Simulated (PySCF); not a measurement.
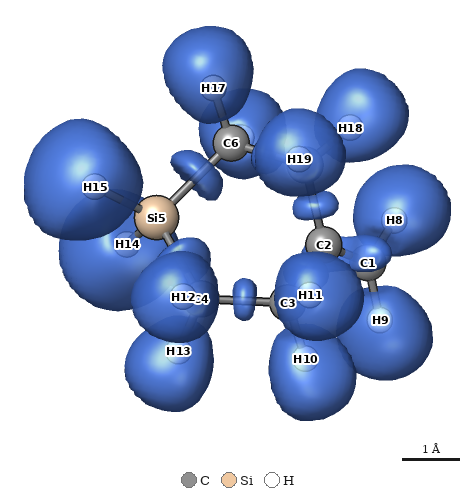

*C6H12Si. Isosurface of the ELF at 0.85 (blue), seen at a tilt. Core shells and regions of very low density are left out.*

Geometry: GFN2-xTB.

Theory: PBE0/pcSseg-1, SCF density, in a dichloromethane solvent model, non-relativistic in PySCF 2.14.0.

Input file:

```
{"job": {"kind": "nmr", "xc": "PBE0", "basis": "pcSseg-1", "solvent": "dichloromethane", "pop": false}, "charge": 0, "multiplicity": 1}
C      2.185354    -0.131140    -0.665679
C      1.146469     0.008844     0.141516
C      0.537320    -1.145648     0.882810
C     -0.959621    -1.377866     0.581434
Si    -1.787004    -0.096722    -0.568436
C     -0.704691     1.470367    -0.609339
C      0.475154     1.334099     0.358902
H      2.624747     0.709443    -1.177111
H      2.645232    -1.088625    -0.845837
H      1.103924    -2.051376     0.658452
H      0.657538    -0.947571     1.952808
H     -1.510428    -1.417865     1.522000
H     -1.079138    -2.364122     0.132708
H     -1.912360    -0.646216    -1.925166
H     -3.125634     0.214899    -0.046387
H     -0.312184     1.619046    -1.616018
H     -1.278967     2.364027    -0.363347
H      1.184474     2.150052     0.200186
H      0.109814     1.396374     1.386504
```

Launched as:

```sh
OMP_NUM_THREADS=1 python ens_run.py task.json out
```

Q: What do the ELF domains correspond to?

A: The surface consists of five regions between bonded C–C atoms (shared pairs), two regions between bonded C–Si atoms (shared pairs) and twelve regions around hydrogen nuclei. Along the contacts the grid gives the following. C–C (1.32 Å): the ELF peaks at about 0.90 between the atoms (a multiple bond). C–Si (1.90 Å): the ELF peaks at about 0.95 between the atoms: a shared electron pair.

The PBE0/pcSseg-1 NMR shielding run behind this (19 atoms in its input) took 31 s of wall time on one thread of Intel Xeon Platinum 8488C, with a peak memory of 0.94 GiB. The host was shared with other jobs.
